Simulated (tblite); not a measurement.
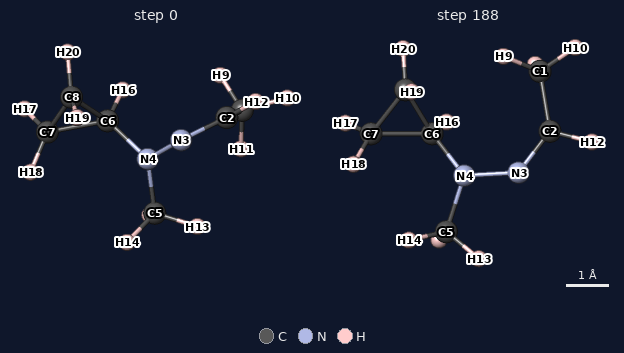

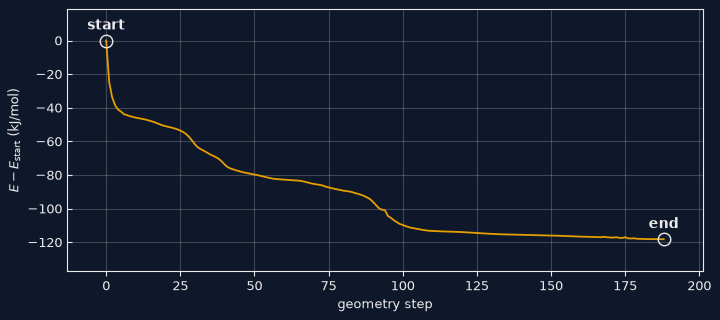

First and last geometry of a relaxation of C6H12N2, with the history of the run. The picture is a ball-and-stick view, seen at a tilt.

Method: GFN2-xTB geometry optimisation, gas phase in tblite. 

Question: What do the curves and the structures tell?

Answer: It converged. After 188 geometry steps the energy has fallen by 118.2 kJ/mol. The largest move after the best rigid fit is that of an H atom, 2.10 Å. By element the largest moves are H 2.10 Å, N 1.36 Å, C 1.17 Å. Near-neighbour distances that change, for instance: N–N 1.425 → 1.337 Å, C–H 1.140 → 1.087 Å, C–H 1.122 → 1.079 Å, C–C 1.467 → 1.506 Å. Bond angles that change, for instance: C–N–N 113.1° → 129.7°, N–N–C 120.3° → 111.7°, C–C–N 124.2° → 132.6°. Among other motions, torsion angles change about C–C by about 30°.

The GFN2-xTB geometry optimisation behind this (20 atoms in its input) took 1.6 s on one thread of Arm Neoverse V1, with a peak memory of 0.18 GiB. The host was shared with other jobs, which can slow a run.
